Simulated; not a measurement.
# Band structure of 2H-MoSe₂ bilayer, 2H (AA')

2H-MoSe₂ bilayer, 2H (AA'); a = 3.333 Å in the plane. These bands were calculated with the r²SCAN functional (a plane-wave cutoff of 500 eV and 18 × 18 × 1 k-points). Zero is the top of the valence band.

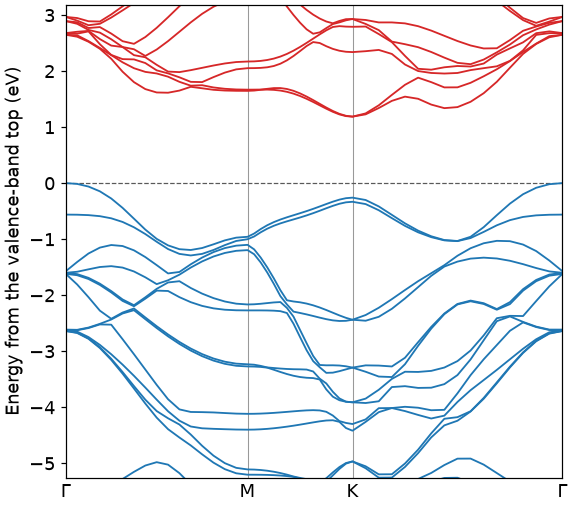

## Exercises

1. Where on the path does the valence band peak?
2. Where does the lowest empty state lie?
3. Is the gap on this path direct, and how large is it?

## Answers

1. At Γ.
2. At K.
3. Indirect, 1.19 eV; the smallest vertical gap is 1.45 eV.

Spin–orbit coupling isn't included.

Cost of the run (SCF, bands and DOS, r2SCAN-D4, MoSe2, 6 atoms, k-mesh 18×18×1, cutoff 500 eV): 76 s of wall time on 4 threads of Arm Neoverse V1, shared host.
